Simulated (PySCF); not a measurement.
Geometry relaxation, with input and output: C5H10OS

- system: C5H10OS, SMILES O=S1CCCCC1
- method: PBE0-D3(BJ)/def2-SVP geometry optimisation from a GFN2-xTB Hessian, gas phase (PySCF 2.14.0)

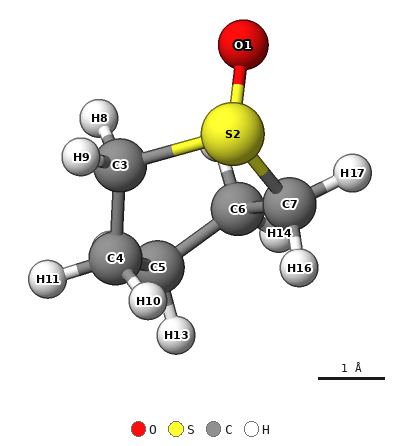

Fig. 1: The input geometry (ball-and-stick view, seen at a tilt; atoms are numbered from 1 in the order of the input). Bond lengths as drawn: C–C 1.51 to 1.53 Å, C–H 1.09 Å, C–S 1.86 Å and O–S 1.46 Å.

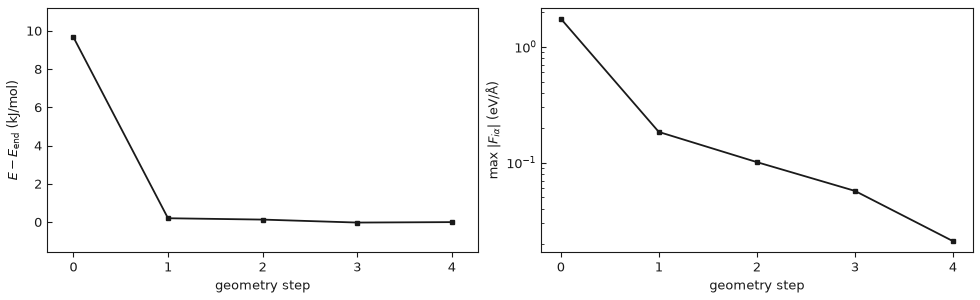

Fig. 2: Progress of the relaxation, step by step (steps are counted from 0).

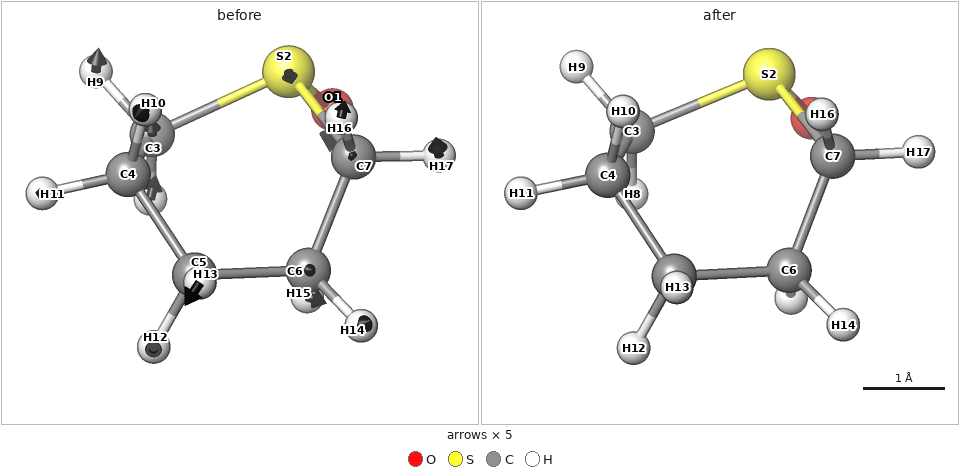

Fig. 3: Before (left) and after (right) the relaxation, at one scale (ball-and-stick view, seen at a tilt). The black arrows give the displacements, magnified 5 times. O1 moves most after the best rigid fit: 0.12 Å. By element the largest moves are O 0.12 Å, H 0.07 Å, C 0.05 Å, S 0.04 Å. Among the contacts that change: O1–S2 1.465 → 1.505 Å, S2–C7 1.860 → 1.839 Å, S2–C3 1.863 → 1.847 Å, C3–H8 1.088 → 1.102 Å. Among the angles that change: S2–C3–H8 106.5° → 102.3°, S2–C7–H17 104.6° → 101.8°. The energy falls by 9.67 kJ/mol in 4 geometry steps. Largest force component: 1.8 eV/Å at the start, 0.021 eV/Å at the end. (Atoms are counted from 1 in the order of the input.)

The input and output of the run follow.

Input:
```
{"job": {"kind": "geom", "xc": "PBE0", "basis": "def2-SVP", "d3": "d3bj", "grid": 1, "maxiter": 40}, "charge": 0, "multiplicity": 1}
O      1.346146     2.357691     0.708737
S      1.049683     1.565870    -0.487345
C      1.547495    -0.173955    -0.045320
C      0.550890    -1.193760    -0.557113
C     -0.759857    -1.147400     0.236405
C     -1.137410     0.280820     0.640997
C     -0.786537     1.274780    -0.445288
H      1.650319    -0.199694     1.038026
H      2.528984    -0.316967    -0.496238
H      0.362467    -0.999315    -1.615380
H      0.980167    -2.196113    -0.487022
H     -0.665806    -1.756208     1.137483
H     -1.556970    -1.581128    -0.370724
H     -2.205561     0.326529     0.865998
H     -0.604025     0.575535     1.548171
H     -1.090970     0.939847    -1.434538
H     -1.216011     2.255498    -0.246759
```

The first line tells a small driver script what to run in PySCF; the rest is the geometry in Å.

Launch command:
```bash
OMP_NUM_THREADS=1 python <driver script> task.json out
```

Output:
```
step      E/eV     max force
  0    -18208.59231   2.2643
  1    -18208.69044   0.2406
  2    -18208.69117   0.1249
  3    -18208.69278   0.0604
  4    -18208.69254   0.0230
```

Trajectory as extended XYZ (Å, eV, eV/Å), 5 frames, from step=0 to step=4:
```
17
Properties=species:S:1:pos:R:3:forces:R:3 step=0 energy=-18208.59231
O     1.3461    2.3577    0.7087    0.5020   1.3450   1.7510
S     1.0497    1.5659   -0.4873   -0.6080  -1.3420  -1.3010
C     1.5475   -0.1740   -0.0453   -0.4000   0.0210  -0.7240
C     0.5509   -1.1938   -0.5571   -0.1570   0.1290   0.5200
C    -0.7599   -1.1474    0.2364    0.2460   0.4080  -0.1390
C    -1.1374    0.2808    0.6410    0.0550  -0.2620  -0.4120
C    -0.7865    1.2748   -0.4453    0.4360  -0.4030   0.3730
H     1.6503   -0.1997    1.0380    0.0180   0.2290   0.4360
H     2.5290   -0.3170   -0.4962    0.3760   0.0330  -0.0860
H     0.3625   -0.9993   -1.6154   -0.0310  -0.0410  -0.3850
H     0.9802   -2.1961   -0.4870    0.1450  -0.2710  -0.1170
H    -0.6658   -1.7562    1.1375   -0.0090  -0.2480   0.2570
H    -1.5570   -1.5811   -0.3707   -0.2660  -0.2040  -0.1280
H    -2.2056    0.3265    0.8660   -0.2780   0.0750   0.1460
H    -0.6040    0.5755    1.5482    0.1090   0.1640   0.2990
H    -1.0910    0.9398   -1.4345   -0.1910  -0.0720  -0.4530
H    -1.2160    2.2555   -0.2468    0.0540   0.4410  -0.0360
17
Properties=species:S:1:pos:R:3:forces:R:3 step=1 energy=-18208.69044
O     1.3108    2.3184    0.8491    0.0330   0.1080   0.1340
S     1.0488    1.5794   -0.4308   -0.1150  -0.1840  -0.1040
C     1.5501   -0.1720   -0.0927   -0.0040   0.0210  -0.0640
C     0.5389   -1.1999   -0.5592   -0.0500   0.0120   0.0430
C    -0.7546   -1.1470    0.2592   -0.0100   0.0150  -0.0440
C    -1.1538    0.2858    0.6259    0.0150  -0.0430   0.0020
C    -0.7691    1.2689   -0.4580    0.0720   0.0410   0.0810
H     1.6922   -0.1822    0.9993    0.0030   0.0620   0.0230
H     2.5301   -0.3007   -0.5710    0.0700   0.0090  -0.0110
H     0.3263   -1.0350   -1.6288    0.0050  -0.0210  -0.0250
H     0.9820   -2.2049   -0.4969    0.0310  -0.0450  -0.0240
H    -0.6333   -1.7352    1.1818   -0.0070  -0.0300   0.0270
H    -1.5625   -1.6293   -0.3145   -0.0020  -0.0250   0.0140
H    -2.2321    0.3412    0.8345   -0.0510   0.0190   0.0220
H    -0.6444    0.6103    1.5488   -0.0030   0.0320   0.0180
H    -1.0526    0.9415   -1.4687   -0.0130  -0.0040  -0.0860
H    -1.1838    2.2728   -0.2880    0.0270   0.0330  -0.0070
17
Properties=species:S:1:pos:R:3:forces:R:3 step=2 energy=-18208.69117
O     1.3396    2.3363    0.7945    0.0300   0.0670   0.1010
S     1.0438    1.5649   -0.4605   -0.0060  -0.0200  -0.0820
C     1.5502   -0.1707   -0.0903   -0.0170  -0.0080   0.0240
C     0.5447   -1.2077   -0.5538    0.0120  -0.0110  -0.0200
C    -0.7578   -1.1542    0.2509    0.0070   0.0020   0.0230
C    -1.1599    0.2763    0.6275    0.0030   0.0290   0.0100
C    -0.7710    1.2752   -0.4425   -0.0360  -0.0340  -0.0650
H     1.6761   -0.1493    1.0048   -0.0030  -0.0080  -0.0150
H     2.5412   -0.3010   -0.5487    0.0050   0.0060  -0.0060
H     0.3414   -1.0515   -1.6277    0.0030  -0.0060   0.0040
H     0.9931   -2.2119   -0.4866   -0.0050   0.0070   0.0010
H    -0.6494   -1.7508    1.1709    0.0000  -0.0020   0.0080
H    -1.5601   -1.6335   -0.3322   -0.0140  -0.0080  -0.0060
H    -2.2414    0.3321    0.8301    0.0140   0.0010   0.0040
H    -0.6588    0.5953    1.5577    0.0000  -0.0080  -0.0040
H    -1.0799    0.9766   -1.4586   -0.0030   0.0080   0.0300
H    -1.1587    2.2861   -0.2455    0.0090  -0.0150  -0.0050
17
Properties=species:S:1:pos:R:3:forces:R:3 step=3 energy=-18208.69278
O     1.3177    2.3179    0.8406   -0.0090  -0.0180  -0.0570
S     1.0442    1.5724   -0.4394    0.0180   0.0230   0.0350
C     1.5517   -0.1715   -0.0981    0.0020   0.0010   0.0000
C     0.5412   -1.2067   -0.5565    0.0080   0.0020  -0.0020
C    -0.7561   -1.1513    0.2577   -0.0040  -0.0050   0.0040
C    -1.1593    0.2822    0.6245   -0.0070   0.0000  -0.0020
C    -0.7694    1.2731   -0.4527    0.0020  -0.0040   0.0050
H     1.6903   -0.1604    0.9952    0.0010  -0.0070   0.0000
H     2.5376   -0.2968   -0.5699   -0.0130  -0.0030   0.0020
H     0.3318   -1.0524   -1.6293   -0.0010   0.0010   0.0070
H     0.9892   -2.2112   -0.4910   -0.0030   0.0050   0.0060
H    -0.6391   -1.7403    1.1820    0.0020   0.0070  -0.0040
H    -1.5614   -1.6389   -0.3161    0.0080   0.0070   0.0080
H    -2.2401    0.3396    0.8289    0.0060  -0.0030  -0.0020
H    -0.6566    0.6082    1.5514    0.0020   0.0000  -0.0030
H    -1.0641    0.9655   -1.4692   -0.0010  -0.0060   0.0020
H    -1.1645    2.2829   -0.2680   -0.0110   0.0010   0.0010
17
Properties=species:S:1:pos:R:3:forces:R:3 step=4 energy=-18208.69254
O     1.3269    2.3294    0.8191    0.0020   0.0090   0.0110
S     1.0444    1.5698   -0.4485   -0.0050  -0.0080  -0.0210
C     1.5501   -0.1711   -0.0927    0.0010   0.0000  -0.0070
C     0.5426   -1.2064   -0.5559   -0.0020  -0.0010   0.0050
C    -0.7573   -1.1524    0.2541    0.0050   0.0040   0.0020
C    -1.1577    0.2799    0.6267    0.0000  -0.0030  -0.0050
C    -0.7705    1.2726   -0.4494    0.0010   0.0000   0.0050
H     1.6817   -0.1586    1.0013    0.0010   0.0040   0.0060
H     2.5384   -0.2984   -0.5578    0.0020   0.0000  -0.0010
H     0.3366   -1.0498   -1.6289   -0.0010  -0.0020  -0.0030
H     0.9903   -2.2107   -0.4902    0.0020  -0.0020   0.0020
H    -0.6450   -1.7462    1.1754    0.0020  -0.0010   0.0070
H    -1.5619   -1.6337   -0.3248   -0.0040  -0.0040   0.0000
H    -2.2377    0.3372    0.8338   -0.0030   0.0010   0.0030
H    -0.6524    0.6018    1.5532    0.0040   0.0050   0.0050
H    -1.0711    0.9664   -1.4643   -0.0040  -0.0040  -0.0070
H    -1.1643    2.2823   -0.2609   -0.0010   0.0020  -0.0030
```

Results in brief:

| quantity | value |
| --- | --- |
| outcome | converged |
| total energy | −669.157114 hartree |
| hardware | 1 CPU thread, shared host |
| wall time | 32 s |
| peak memory | 0.63 GiB |

Hardware: one thread of Intel Xeon 6975P-C. The machine was shared with other jobs.
